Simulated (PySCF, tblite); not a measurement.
# H₄O₂F−, an ion with solvent molecules as drawn: NMR shifts, interaction energy, infrared bands, spin-spin couplings and electronic excitations, part 3 of 4

tblite 0.8.0 and PySCF 2.14.0. Atoms count from 0, parts from 1. The steps go on from the part before.

### 6 Interaction energy: PBE0-D3(BJ)/def2-TZVPD

Job settings and geometry (Å):

```
{"job": {"kind": "inter", "xc": "PBE0", "basis": "def2-TZVPD", "disp": "d3bj"}, "charge": -1, "multiplicity": 1, "parts": [{"atoms": "0-1", "charge": -1, "multiplicity": 1}, {"atoms": "2-4", "charge": 0, "multiplicity": 1}, {"atoms": "5-6", "charge": 0, "multiplicity": 1}]}
O     -0.340094     0.812609    -0.264629
H     -0.785925     0.330859     0.434396
O     -0.061054    -2.069789    -1.949115
H     -0.725857    -1.335820    -2.150304
H      0.510777    -1.620421    -1.320880
F     -1.589295    -0.064613    -2.234806
H     -0.854405     0.516804    -1.101178
```

Level: PBE0-D3(BJ)/def2-TZVPD interaction energy, counterpoise and uncorrected, gas phase.

Log:

```text
part 1, own basis, geometry of the cluster
coarse grid: 1712 points
cycle   1  E = -75.5147274202  dE =  4.544e-02  |g| = 1.027e+00  |ddm| = 7.601e-01
cycle   2  E = -72.6628372916  dE =  2.852e+00  |g| = 3.023e+00  |ddm| = 3.758e+00
cycle   3  E = -75.7319822986  dE = -3.069e+00  |g| = 2.092e-01  |ddm| = 3.639e+00
cycle   4  E = -75.7462660813  dE = -1.428e-02  |g| = 3.973e-02  |ddm| = 2.035e-01
cycle   5  E = -75.7465594570  dE = -2.934e-04  |g| = 9.825e-03  |ddm| = 2.681e-02
cycle   6  E = -75.7465761779  dE = -1.672e-05  |g| = 3.408e-03  |ddm| = 4.983e-03
cycle   7  E = -75.7465781192  dE = -1.941e-06  |g| = 1.294e-03  |ddm| = 1.015e-03
final grid: 16584 points
cycle   8  E = -75.7466314455  dE =  1.064e-06  |g| = 8.650e-03  |ddm| = 7.746e-03
cycle   9  E = -75.7465732604  dE =  5.819e-05  |g| = 1.943e-02  |ddm| = 1.347e-02
cycle  10  E = -75.7466449897  dE = -7.173e-05  |g| = 3.428e-04  |ddm| = 9.674e-03
cycle  11  E = -75.7466450137  dE = -2.401e-08  |g| = 1.283e-05  |ddm| = 1.764e-04
cycle  12  E = -75.7466450137  dE = -6.727e-11  |g| = 5.195e-06  |ddm| = 1.695e-05
converged SCF energy = -75.7466450137

part 2, own basis, geometry of the cluster
coarse grid: 2328 points
cycle   1  E = -76.3008870672  dE = -3.127e-02  |g| = 6.547e-01  |ddm| = 8.907e-01
cycle   2  E = -76.1706796214  dE =  1.302e-01  |g| = 1.067e+00  |ddm| = 7.457e-01
cycle   3  E = -76.3796840192  dE = -2.090e-01  |g| = 3.195e-02  |ddm| = 4.591e-01
cycle   4  E = -76.3798749101  dE = -1.909e-04  |g| = 6.345e-03  |ddm| = 1.654e-02
cycle   5  E = -76.3798810006  dE = -6.091e-06  |g| = 8.737e-04  |ddm| = 2.699e-03
final grid: 21952 points
cycle   6  E = -76.3784389568  dE = -1.632e-05  |g| = 3.739e-03  |ddm| = 7.950e-03
cycle   7  E = -76.3784363195  dE =  2.637e-06  |g| = 5.300e-03  |ddm| = 3.502e-03
cycle   8  E = -76.3784409980  dE = -4.679e-06  |g| = 2.948e-04  |ddm| = 2.218e-03
cycle   9  E = -76.3784410127  dE = -1.465e-08  |g| = 2.714e-05  |ddm| = 1.197e-04
cycle  10  E = -76.3784410128  dE = -1.401e-10  |g| = 3.695e-06  |ddm| = 1.492e-05
converged SCF energy = -76.3784410128

part 3, own basis, geometry of the cluster
coarse grid: 1712 points
cycle   1  E = -100.1630074512  dE = -1.001e-01  |g| = 6.788e-01  |ddm| = 5.484e-01
cycle   2  E = -99.5316987454  dE =  6.313e-01  |g| = 1.940e+00  |ddm| = 1.097e+00
cycle   3  E = -100.2761217842  dE = -7.444e-01  |g| = 7.540e-02  |ddm| = 7.730e-01
cycle   4  E = -100.2765032554  dE = -3.815e-04  |g| = 4.840e-02  |ddm| = 2.975e-02
cycle   5  E = -100.2769694077  dE = -4.662e-04  |g| = 7.447e-03  |ddm| = 1.833e-02
cycle   6  E = -100.2769795724  dE = -1.016e-05  |g| = 1.147e-03  |ddm| = 2.636e-03
cycle   7  E = -100.2769797853  dE = -2.129e-07  |g| = 1.769e-04  |ddm| = 3.753e-04
final grid: 16976 points
cycle   8  E = -100.2796152034  dE = -1.013e-05  |g| = 2.153e-03  |ddm| = 6.137e-03
cycle   9  E = -100.2796119904  dE =  3.213e-06  |g| = 4.835e-03  |ddm| = 2.714e-03
cycle  10  E = -100.2796159956  dE = -4.005e-06  |g| = 6.541e-05  |ddm| = 1.876e-03
cycle  11  E = -100.2796159961  dE = -5.554e-10  |g| = 2.341e-05  |ddm| = 2.893e-05
converged SCF energy = -100.2796159961

part 1, own basis, relaxed alone
coarse grid: 1712 points
cycle   1  E = -75.5147682880  dE =  4.250e-02  |g| = 1.027e+00  |ddm| = 7.585e-01
cycle   2  E = -72.6578855526  dE =  2.857e+00  |g| = 3.023e+00  |ddm| = 3.735e+00
cycle   3  E = -75.7322348534  dE = -3.074e+00  |g| = 2.099e-01  |ddm| = 3.616e+00
cycle   4  E = -75.7465697969  dE = -1.433e-02  |g| = 3.985e-02  |ddm| = 2.029e-01
cycle   5  E = -75.7468679677  dE = -2.982e-04  |g| = 9.503e-03  |ddm| = 2.699e-02
cycle   6  E = -75.7468837040  dE = -1.574e-05  |g| = 3.262e-03  |ddm| = 4.955e-03
cycle   7  E = -75.7468854765  dE = -1.772e-06  |g| = 1.251e-03  |ddm| = 9.744e-04
final grid: 16584 points
cycle   8  E = -75.7466520611  dE =  5.690e-08  |g| = 8.119e-03  |ddm| = 7.137e-03
cycle   9  E = -75.7466006998  dE =  5.136e-05  |g| = 1.824e-02  |ddm| = 1.263e-02
cycle  10  E = -75.7466639639  dE = -6.326e-05  |g| = 3.414e-04  |ddm| = 9.070e-03
cycle  11  E = -75.7466639876  dE = -2.366e-08  |g| = 8.697e-06  |ddm| = 1.734e-04
cycle  12  E = -75.7466639876  dE = -4.727e-11  |g| = 3.114e-06  |ddm| = 1.382e-05
converged SCF energy = -75.7466639876

part 2, own basis, relaxed alone
coarse grid: 2328 points
cycle   1  E = -76.3044314802  dE = -5.298e-03  |g| = 6.571e-01  |ddm| = 9.011e-01
cycle   2  E = -76.1882124654  dE =  1.162e-01  |g| = 1.036e+00  |ddm| = 7.256e-01
cycle   3  E = -76.3820312222  dE = -1.938e-01  |g| = 3.132e-02  |ddm| = 4.396e-01
cycle   4  E = -76.3822135241  dE = -1.823e-04  |g| = 5.864e-03  |ddm| = 1.606e-02
cycle   5  E = -76.3822186630  dE = -5.139e-06  |g| = 7.850e-04  |ddm| = 2.507e-03
final grid: 21952 points
cycle   6  E = -76.3808944339  dE = -1.510e-05  |g| = 3.448e-03  |ddm| = 9.317e-03
cycle   7  E = -76.3808924681  dE =  1.966e-06  |g| = 4.753e-03  |ddm| = 3.321e-03
cycle   8  E = -76.3808961845  dE = -3.716e-06  |g| = 2.518e-04  |ddm| = 1.965e-03
cycle   9  E = -76.3808961951  dE = -1.061e-08  |g| = 2.399e-05  |ddm| = 1.101e-04
cycle  10  E = -76.3808961952  dE = -1.118e-10  |g| = 3.292e-06  |ddm| = 1.516e-05
converged SCF energy = -76.3808961952

part 3, own basis, relaxed alone
coarse grid: 1712 points
cycle   1  E = -100.3541387773  dE = -3.605e-02  |g| = 4.958e-01  |ddm| = 6.253e-01
cycle   2  E = -100.3146202630  dE =  3.952e-02  |g| = 7.430e-01  |ddm| = 5.125e-01
cycle   3  E = -100.3938629324  dE = -7.924e-02  |g| = 2.284e-02  |ddm| = 2.892e-01
cycle   4  E = -100.3939384894  dE = -7.556e-05  |g| = 4.205e-03  |ddm| = 9.787e-03
cycle   5  E = -100.3939404733  dE = -1.984e-06  |g| = 3.557e-04  |ddm| = 1.247e-03
final grid: 16976 points
cycle   6  E = -100.3948398188  dE = -1.859e-05  |g| = 4.003e-03  |ddm| = 7.542e-03
cycle   7  E = -100.3948378872  dE =  1.932e-06  |g| = 5.507e-03  |ddm| = 3.358e-03
cycle   8  E = -100.3948419893  dE = -4.102e-06  |g| = 9.885e-05  |ddm| = 2.016e-03
cycle   9  E = -100.3948419906  dE = -1.267e-09  |g| = 1.773e-05  |ddm| = 3.909e-05
cycle  10  E = -100.3948419906  dE = -4.715e-11  |g| = 3.062e-06  |ddm| = 1.023e-05
converged SCF energy = -100.3948419906

cluster
final grid: 55512 points
cycle   1  E = -252.6255768391  dE = -2.488e-01  |g| = 2.160e-01  |ddm| = 9.954e-01
cycle   2  E = -252.6308252913  dE = -5.248e-03  |g| = 1.927e-01  |ddm| = 2.649e-01
cycle   3  E = -252.6355528053  dE = -4.728e-03  |g| = 8.072e-02  |ddm| = 1.057e-01
cycle   4  E = -252.6365754359  dE = -1.023e-03  |g| = 7.681e-03  |ddm| = 4.188e-02
cycle   5  E = -252.6365903604  dE = -1.492e-05  |g| = 2.257e-03  |ddm| = 9.520e-03
cycle   6  E = -252.6365909240  dE = -5.636e-07  |g| = 1.411e-03  |ddm| = 1.675e-03
cycle   7  E = -252.6365912534  dE = -3.294e-07  |g| = 1.538e-04  |ddm| = 6.585e-04
cycle   8  E = -252.6365912578  dE = -4.360e-09  |g| = 5.312e-05  |ddm| = 1.397e-04
cycle   9  E = -252.6365912582  dE = -4.055e-10  |g| = 2.045e-05  |ddm| = 3.236e-05
converged SCF energy = -252.6365912582

part 1 in the basis of the cluster
final grid: 55512 points
cycle   1  E = -75.7469695674  dE = -3.192e-04  |g| = 4.784e-03  |ddm| = 3.794e-01
cycle   2  E = -75.7469617903  dE =  7.777e-06  |g| = 1.009e-02  |ddm| = 4.911e-02
cycle   3  E = -75.7469815031  dE = -1.971e-05  |g| = 4.917e-04  |ddm| = 1.234e-02
cycle   4  E = -75.7469817477  dE = -2.446e-07  |g| = 8.685e-05  |ddm| = 9.590e-03
cycle   5  E = -75.7469817521  dE = -4.354e-09  |g| = 1.285e-05  |ddm| = 8.285e-04
cycle   6  E = -75.7469817522  dE = -1.719e-10  |g| = 3.835e-06  |ddm| = 1.845e-04
converged SCF energy = -75.7469817522

part 2 in the basis of the cluster
final grid: 55512 points
cycle   1  E = -76.3785049639  dE = -6.862e-05  |g| = 5.699e-04  |ddm| = 1.400e-01
cycle   2  E = -76.3785051141  dE = -1.502e-07  |g| = 8.440e-05  |ddm| = 7.276e-03
cycle   3  E = -76.3785051141  dE =  3.182e-11  |g| = 1.062e-04  |ddm| = 5.072e-04
cycle   4  E = -76.3785051160  dE = -1.895e-09  |g| = 1.406e-05  |ddm| = 4.709e-05
cycle   5  E = -76.3785051160  dE = -3.310e-11  |g| = 7.530e-07  |ddm| = 7.846e-06
converged SCF energy = -76.3785051160

part 3 in the basis of the cluster
final grid: 55512 points
cycle   1  E = -100.2799369922  dE = -3.337e-04  |g| = 2.017e-03  |ddm| = 2.154e-01
cycle   2  E = -100.2799378159  dE = -8.237e-07  |g| = 9.153e-04  |ddm| = 1.219e-02
cycle   3  E = -100.2799375355  dE =  2.803e-07  |g| = 1.605e-03  |ddm| = 1.328e-03
cycle   4  E = -100.2799379793  dE = -4.437e-07  |g| = 8.088e-05  |ddm| = 6.490e-04
cycle   5  E = -100.2799379806  dE = -1.356e-09  |g| = 5.373e-06  |ddm| = 4.113e-05
cycle   6  E = -100.2799379806  dE = -5.656e-12  |g| = 1.947e-06  |ddm| = 5.698e-06
converged SCF energy = -100.2799379806

Interaction energy (kcal/mol)
  counterpoise     -145.875
  uncorrected      -146.336
  dispersion part    -0.816
  deformation        73.818
  binding           -72.057

Decomposition of the uncorrected value (kcal/mol)
  electrostatic    -116.286
  Pauli             133.799
  orbital          -163.034
  dispersion         -0.816

Charge of each part in the cluster: -0.706 -0.076 -0.218
```

Run time: 11 s. Hardware: 1 thread of Arm Neoverse V2, shared host; peak memory 0.54 GiB.

Counterpoise interaction energy: -145.9 kcal/mol.

At this geometry H6 has moved to O0 of another part (1.03 Å), so this energy is mostly that of cutting a chemical bond between strained fragments, not an intermolecular interaction.

### 7 Interaction energy: MP2/aug-cc-pVTZ

Job settings and geometry (Å):

```
{"job": {"kind": "inter", "xc": "MP2", "basis": "aug-cc-pVTZ"}, "charge": -1, "multiplicity": 1, "parts": [{"atoms": "0-1", "charge": -1, "multiplicity": 1}, {"atoms": "2-4", "charge": 0, "multiplicity": 1}, {"atoms": "5-6", "charge": 0, "multiplicity": 1}]}
O     -0.340094     0.812609    -0.264629
H     -0.785925     0.330859     0.434396
O     -0.061054    -2.069789    -1.949115
H     -0.725857    -1.335820    -2.150304
H      0.510777    -1.620421    -1.320880
F     -1.589295    -0.064613    -2.234806
H     -0.854405     0.516804    -1.101178
```

With the program's defaults for keys left out, this is: MP2/aug-cc-pVTZ interaction energy, counterpoise and uncorrected, gas phase.

Log:

```text
part 1, own basis, geometry of the cluster
final grid: 16584 points
cycle   1  E = -75.2781834941  dE = -2.139e-01  |g| = 7.759e-01  |ddm| = 2.035e+00
cycle   2  E = -75.2964945059  dE = -1.831e-02  |g| = 7.946e-01  |ddm| = 1.445e+00
cycle   3  E = -75.4122074832  dE = -1.157e-01  |g| = 2.001e-02  |ddm| = 7.055e-01
cycle   4  E = -75.4123081045  dE = -1.006e-04  |g| = 8.520e-03  |ddm| = 2.995e-02
cycle   5  E = -75.4123238614  dE = -1.576e-05  |g| = 1.374e-03  |ddm| = 1.145e-02
cycle   6  E = -75.4123247301  dE = -8.687e-07  |g| = 2.847e-04  |ddm| = 3.141e-03
cycle   7  E = -75.4123247804  dE = -5.024e-08  |g| = 3.430e-05  |ddm| = 1.025e-03
cycle   8  E = -75.4123247814  dE = -9.949e-10  |g| = 8.333e-06  |ddm| = 1.655e-04
converged SCF energy = -75.4123247814

part 2, own basis, geometry of the cluster
final grid: 21952 points
cycle   1  E = -76.0179600540  dE = -1.890e-01  |g| = 4.406e-01  |ddm| = 2.735e+00
cycle   2  E = -76.0439807536  dE = -2.602e-02  |g| = 2.729e-01  |ddm| = 7.458e-01
cycle   3  E = -76.0555522822  dE = -1.157e-02  |g| = 2.666e-02  |ddm| = 2.909e-01
cycle   4  E = -76.0557236581  dE = -1.714e-04  |g| = 6.461e-03  |ddm| = 3.275e-02
cycle   5  E = -76.0557432765  dE = -1.962e-05  |g| = 1.472e-03  |ddm| = 1.215e-02
cycle   6  E = -76.0557447636  dE = -1.487e-06  |g| = 2.849e-04  |ddm| = 3.643e-03
cycle   7  E = -76.0557448242  dE = -6.067e-08  |g| = 3.778e-05  |ddm| = 9.478e-04
cycle   8  E = -76.0557448251  dE = -8.463e-10  |g| = 4.741e-06  |ddm| = 1.083e-04
converged SCF energy = -76.0557448251

part 3, own basis, geometry of the cluster
final grid: 16976 points
cycle   1  E = -99.8371148734  dE = -3.510e-01  |g| = 5.649e-01  |ddm| = 1.766e+00
cycle   2  E = -99.8676014891  dE = -3.049e-02  |g| = 6.006e-01  |ddm| = 1.026e+00
cycle   3  E = -99.9176505193  dE = -5.005e-02  |g| = 6.328e-02  |ddm| = 4.503e-01
cycle   4  E = -99.9193838722  dE = -1.733e-03  |g| = 2.423e-02  |ddm| = 9.899e-02
cycle   5  E = -99.9197548465  dE = -3.710e-04  |g| = 4.701e-03  |ddm| = 5.679e-02
cycle   6  E = -99.9197745502  dE = -1.970e-05  |g| = 1.104e-03  |ddm| = 1.285e-02
cycle   7  E = -99.9197752789  dE = -7.287e-07  |g| = 1.707e-04  |ddm| = 2.709e-03
cycle   8  E = -99.9197752862  dE = -7.295e-09  |g| = 1.431e-05  |ddm| = 2.310e-04
cycle   9  E = -99.9197752863  dE = -1.040e-10  |g| = 1.955e-06  |ddm| = 2.738e-05
converged SCF energy = -99.9197752863

part 1, own basis, relaxed alone
final grid: 16584 points
cycle   1  E = -75.2776681892  dE = -2.185e-01  |g| = 7.763e-01  |ddm| = 2.026e+00
cycle   2  E = -75.2952990645  dE = -1.763e-02  |g| = 7.973e-01  |ddm| = 1.445e+00
cycle   3  E = -75.4120215403  dE = -1.167e-01  |g| = 2.013e-02  |ddm| = 7.071e-01
cycle   4  E = -75.4121232201  dE = -1.017e-04  |g| = 8.533e-03  |ddm| = 3.021e-02
cycle   5  E = -75.4121391352  dE = -1.592e-05  |g| = 1.376e-03  |ddm| = 1.151e-02
cycle   6  E = -75.4121400251  dE = -8.898e-07  |g| = 3.127e-04  |ddm| = 3.154e-03
cycle   7  E = -75.4121400831  dE = -5.805e-08  |g| = 4.741e-05  |ddm| = 1.052e-03
cycle   8  E = -75.4121400851  dE = -2.035e-09  |g| = 1.452e-05  |ddm| = 1.904e-04
cycle   9  E = -75.4121400854  dE = -2.195e-10  |g| = 3.327e-06  |ddm| = 5.410e-05
converged SCF energy = -75.4121400854

part 2, own basis, relaxed alone
final grid: 21952 points
cycle   1  E = -76.0245159297  dE = -1.491e-01  |g| = 4.358e-01  |ddm| = 2.790e+00
cycle   2  E = -76.0498274384  dE = -2.531e-02  |g| = 2.605e-01  |ddm| = 7.444e-01
cycle   3  E = -76.0602073936  dE = -1.038e-02  |g| = 2.574e-02  |ddm| = 2.809e-01
cycle   4  E = -76.0603594282  dE = -1.520e-04  |g| = 5.725e-03  |ddm| = 3.221e-02
cycle   5  E = -76.0603736195  dE = -1.419e-05  |g| = 1.204e-03  |ddm| = 1.041e-02
cycle   6  E = -76.0603745359  dE = -9.164e-07  |g| = 2.267e-04  |ddm| = 2.694e-03
cycle   7  E = -76.0603745733  dE = -3.736e-08  |g| = 3.538e-05  |ddm| = 7.307e-04
cycle   8  E = -76.0603745740  dE = -7.673e-10  |g| = 4.240e-06  |ddm| = 1.044e-04
converged SCF energy = -76.0603745740

part 3, own basis, relaxed alone
final grid: 16976 points
cycle   1  E = -100.0335186665  dE = -1.661e-01  |g| = 4.000e-01  |ddm| = 1.982e+00
cycle   2  E = -100.0541520818  dE = -2.063e-02  |g| = 2.352e-01  |ddm| = 6.587e-01
cycle   3  E = -100.0607876069  dE = -6.636e-03  |g| = 2.344e-02  |ddm| = 2.188e-01
cycle   4  E = -100.0609002827  dE = -1.127e-04  |g| = 6.204e-03  |ddm| = 2.903e-02
cycle   5  E = -100.0609156955  dE = -1.541e-05  |g| = 1.498e-03  |ddm| = 1.186e-02
cycle   6  E = -100.0609170130  dE = -1.318e-06  |g| = 2.369e-04  |ddm| = 4.197e-03
cycle   7  E = -100.0609170491  dE = -3.611e-08  |g| = 2.123e-05  |ddm| = 8.255e-04
cycle   8  E = -100.0609170493  dE = -2.199e-10  |g| = 2.366e-06  |ddm| = 4.897e-05
converged SCF energy = -100.0609170493

cluster
final grid: 5744 points
cycle   1  E = -251.6063398543  dE = -2.244e-01  |g| = 2.285e-01  |ddm| = 2.131e+00
cycle   2  E = -251.6314007499  dE = -2.506e-02  |g| = 9.425e-02  |ddm| = 4.793e-01
cycle   3  E = -251.6364369153  dE = -5.036e-03  |g| = 4.659e-02  |ddm| = 2.246e-01
cycle   4  E = -251.6371529101  dE = -7.160e-04  |g| = 1.335e-02  |ddm| = 8.157e-02
cycle   5  E = -251.6372288353  dE = -7.593e-05  |g| = 3.071e-03  |ddm| = 2.710e-02
cycle   6  E = -251.6372339368  dE = -5.102e-06  |g| = 9.383e-04  |ddm| = 7.997e-03
cycle   7  E = -251.6372342052  dE = -2.683e-07  |g| = 3.524e-04  |ddm| = 1.658e-03
cycle   8  E = -251.6372342458  dE = -4.062e-08  |g| = 5.923e-05  |ddm| = 7.526e-04
cycle   9  E = -251.6372342476  dE = -1.791e-09  |g| = 1.513e-05  |ddm| = 1.863e-04
cycle  10  E = -251.6372342477  dE = -1.166e-10  |g| = 6.950e-06  |ddm| = 3.934e-05
converged SCF energy = -251.6372342477

part 1 in the basis of the cluster
final grid: 5744 points
cycle   1  E = -75.4124885430  dE = -1.432e-04  |g| = 2.922e-03  |ddm| = 2.704e-01
cycle   2  E = -75.4124956758  dE = -7.133e-06  |g| = 7.516e-04  |ddm| = 4.021e-02
cycle   3  E = -75.4124967162  dE = -1.040e-06  |g| = 4.745e-04  |ddm| = 1.353e-02
cycle   4  E = -75.4124968231  dE = -1.069e-07  |g| = 1.282e-04  |ddm| = 2.569e-03
cycle   5  E = -75.4124968573  dE = -3.416e-08  |g| = 3.557e-05  |ddm| = 2.525e-03
cycle   6  E = -75.4124968587  dE = -1.422e-09  |g| = 7.096e-06  |ddm| = 2.043e-04
cycle   7  E = -75.4124968587  dE = -5.231e-11  |g| = 1.341e-06  |ddm| = 6.064e-05
converged SCF energy = -75.4124968587

part 2 in the basis of the cluster
final grid: 5744 points
cycle   1  E = -76.0558064632  dE = -6.197e-05  |g| = 1.528e-03  |ddm| = 2.062e-01
cycle   2  E = -76.0558071624  dE = -6.992e-07  |g| = 1.819e-04  |ddm| = 2.108e-02
cycle   3  E = -76.0558071763  dE = -1.385e-08  |g| = 1.938e-05  |ddm| = 2.946e-03
cycle   4  E = -76.0558071764  dE = -1.179e-10  |g| = 1.084e-05  |ddm| = 1.728e-04
converged SCF energy = -76.0558071764

part 3 in the basis of the cluster
final grid: 5744 points
cycle   1  E = -99.9200737094  dE = -3.007e-04  |g| = 4.048e-03  |ddm| = 3.726e-01
cycle   2  E = -99.9200777686  dE = -4.059e-06  |g| = 5.235e-04  |ddm| = 5.078e-02
cycle   3  E = -99.9200778587  dE = -9.012e-08  |g| = 9.525e-05  |ddm| = 8.454e-03
cycle   4  E = -99.9200778602  dE = -1.482e-09  |g| = 5.374e-05  |ddm| = 3.911e-04
cycle   5  E = -99.9200778607  dE = -4.928e-10  |g| = 6.937e-06  |ddm| = 1.524e-04
converged SCF energy = -99.9200778607

Interaction energy (kcal/mol)
  counterpoise     -138.140
  uncorrected      -141.090
  dispersion part     0.000
  deformation        72.436
  binding           -65.705

Decomposition of the uncorrected value (kcal/mol)
  electrostatic    -120.624
  Pauli             124.357
  orbital          -160.216
  dispersion          0.000
  correlation        15.393

Charge of each part in the cluster: -0.715 -0.066 -0.218
```

Wall time 5.2 s (1 thread of Arm Neoverse V2, shared host); peak memory 0.41 GiB.

Counterpoise interaction energy: -138.1 kcal/mol.

At this geometry H6 has moved to O0 of another part (1.03 Å), so this energy is mostly that of cutting a chemical bond between strained fragments, not an intermolecular interaction.

### 8 Harmonic vibrations: PBE0-D3(BJ)/def2-SVPD

Job settings and geometry (Å):

```
{"job": {"kind": "irdft", "xc": "PBE0", "basis": "def2-SVPD", "disp": "d3bj", "grid": 2}, "charge": -1, "multiplicity": 1, "parts": [{"atoms": "0-1", "charge": -1, "multiplicity": 1}, {"atoms": "2-4", "charge": 0, "multiplicity": 1}, {"atoms": "5-6", "charge": 0, "multiplicity": 1}]}
O     -0.340094     0.812609    -0.264629
H     -0.785925     0.330859     0.434396
O     -0.061054    -2.069789    -1.949115
H     -0.725857    -1.335820    -2.150304
H      0.510777    -1.620421    -1.320880
F     -1.589295    -0.064613    -2.234806
H     -0.854405     0.516804    -1.101178
```

With the program's defaults for keys left out, this is: PBE0-D3(BJ)/def2-SVPD harmonic vibrations by differences of gradients, gas phase.

Log:

```text
coarse grid: 5744 points
cycle   1  E = -252.1029365034  dE = -1.774e-01  |g| = 1.059e+00  |ddm| = 2.061e+00
cycle   2  E = -251.7528348749  dE =  3.501e-01  |g| = 1.748e+00  |ddm| = 1.858e+00
cycle   3  E = -252.3180426913  dE = -5.652e-01  |g| = 8.179e-02  |ddm| = 1.213e+00
cycle   4  E = -252.3183890326  dE = -3.463e-04  |g| = 7.130e-02  |ddm| = 8.464e-02
cycle   5  E = -252.3192581052  dE = -8.691e-04  |g| = 7.223e-03  |ddm| = 4.188e-02
cycle   6  E = -252.3192674836  dE = -9.378e-06  |g| = 1.429e-03  |ddm| = 5.190e-03
final grid: 55512 points
cycle   7  E = -252.3568909092  dE = -2.890e-05  |g| = 6.189e-03  |ddm| = 3.871e-02
cycle   8  E = -252.3568820610  dE =  8.848e-06  |g| = 9.310e-03  |ddm| = 9.451e-03
cycle   9  E = -252.3568978452  dE = -1.578e-05  |g| = 5.693e-04  |ddm| = 5.537e-03
cycle  10  E = -252.3568978839  dE = -3.870e-08  |g| = 2.984e-04  |ddm| = 4.618e-04
cycle  11  E = -252.3568978986  dE = -1.469e-08  |g| = 3.971e-05  |ddm| = 1.910e-04
cycle  12  E = -252.3568978989  dE = -3.087e-10  |g| = 5.176e-06  |ddm| = 3.367e-05
converged SCF energy = -252.3568978989

mode    cm-1     km/mol
  1      28.1      7.80
  2      95.0     88.75
  3     300.5     77.00
  4     316.7     47.74
  5     371.8     67.28
  6     511.9     14.94
  7     530.2     86.23
  8     975.9     82.08
  9    1079.4    122.87
 10    1676.6    113.85
 11    1711.8    116.74
 12    2711.5   1554.21
 13    3045.4   1425.78
 14    3921.9     23.19
 15    3948.2     12.81
```

Wall time 1.9 min (1 thread of Arm Neoverse V2, shared host); peak memory 0.5 GiB.

The strongest bands and the atoms that carry them:

| cm⁻¹ | km/mol | atoms |
| --- | --- | --- |
| 95 | 88.8 | H1 75 %, H4 15 % |
| 1079 | 122.9 | H6 96 % |
| 1677 | 113.8 | H6 63 %, H1 25 % |
| 1712 | 116.7 | H3 60 %, H4 27 % |
| 2712 | 1554.2 | H6 84 % |
| 3045 | 1425.8 | H3 84 % |

Strongest bands of the parts alone (cm⁻¹, km/mol): part 1: 3843 (60); part 2: 1597 (79), 3880 (8), 3991 (79); part 3: 4151 (127).

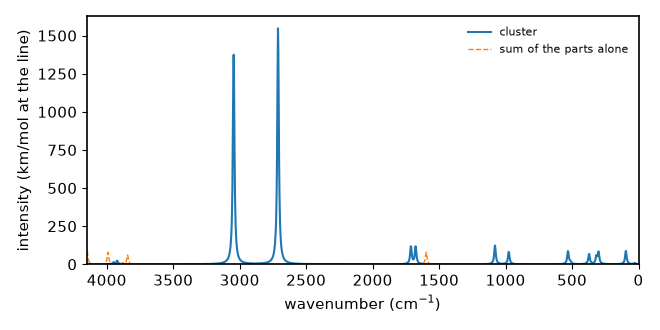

Infrared spectrum, unscaled, lines 14 cm⁻¹ wide, with the parts alone dashed.

On forming the cluster at 298.15 K and 1 atm (harmonic, kcal/mol): zero-point energy +5.38, all enthalpy terms beyond the electronic energy +3.28, −TΔS +15.62.

(Continued in part 4 of 4.)
